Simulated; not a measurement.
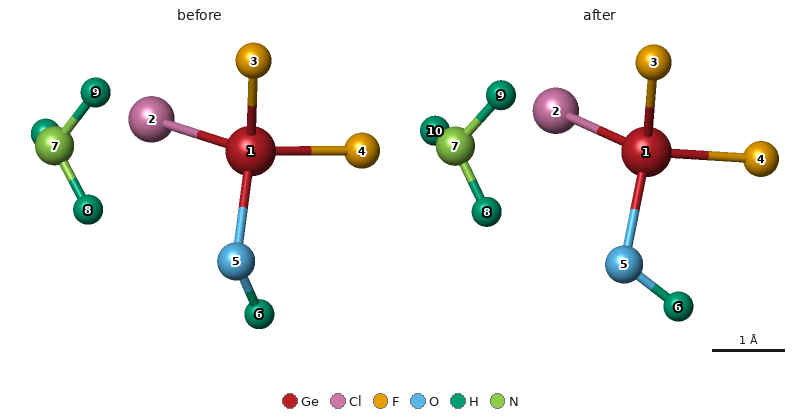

The structure of GeNH4OClF2 before (left) and after (right) a relaxation, at one scale.

Style: ball-and-stick. Shown at a tilt.

The run was meant to prepare an end point of a later path (reaction) calculation, from a guessed geometry; whether the relaxed structure still is that end point isn't judged here.

Computed with RKS PBE0/def2-SVP. (no spin polarisation; force threshold 0.03 eV/Å; at most 50 steps)

Q: What changed between the two?

A: Over 9 accepted moves (13 points after the start) the energy falls by 0.081 eV. Largest force component: 0.99 eV/Å at the start, 0.0086 eV/Å at the end. The line search rejected the trial steps at points 4, 7, 10, 12 of the run, counted from 0. The forces were under the threshold at step 11 (counted from 0), but the run went on from there. H6 moves most after the best rigid fit: 0.37 Å. Largest moves by element: H 0.37 Å, O 0.25 Å, Cl 0.14 Å, F 0.12 Å, Ge 0.09 Å, N 0.04 Å. Among the contacts that change: Ge1–Cl2 2.187 → 2.115 Å, N7–H10 1.034 → 1.014 Å, Ge1–F3 1.709 → 1.717 Å, Ge1–F4 1.717 → 1.721 Å. Bond angles that change, for instance: F3–Ge1–O5 110.5° → 113.3°, F4–Ge1–O5 107.6° → 105.0°, Cl2–Ge1–F4 104.6° → 107.1°. Among other motions, groups turn about Ge1–O5 by about 40°.

Limits of the set-up: the start holds two separate molecules, 2.3 Å apart at their closest, whose relative position is a soft coordinate and is computed without a dispersion correction.

The PBE0/def2-SVP relaxation behind this (10 atoms in its input) took 41 s of wall time on 4 threads of Arm Neoverse V1, with a peak memory of 0.35 GiB. Command: `dft run input.yaml --threads 4 --pin off --max-ram 5120MiB --backend cpu --events-out ev --progress --plain --runs-dir out`. The host was shared with other jobs. The program was a development build.
